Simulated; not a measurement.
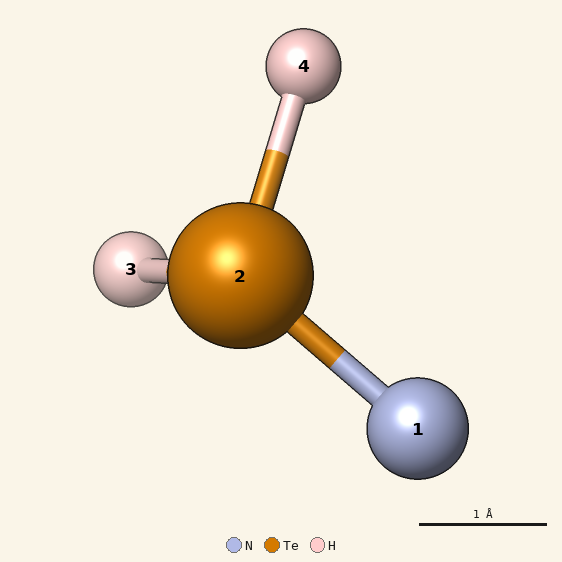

Orthographic view. Atoms fade into the background with distance from the viewer. State: charge −1, singlet. The computed structure is the end point of a PBE0-D4/def2-TZVPD optimisation. No frequency run is at hand to confirm it as a minimum.

Give the geometry as a Z-matrix, atoms in numerical order, with these reference atoms: 2 to 1; 3 to 2, 1; 4 to 2, 3, 1.

```
N  
Te   1   1.845
H    2   1.816   1   113.0
H    2   1.816   3    80.1   1   110.9
```

Cost: the PBE0-D4/def2-TZVPD run behind this (4 atoms in its input) needed 11 s of wall time on 2 threads of Arm Neoverse V1. The host was shared with other jobs. The program was a development build.
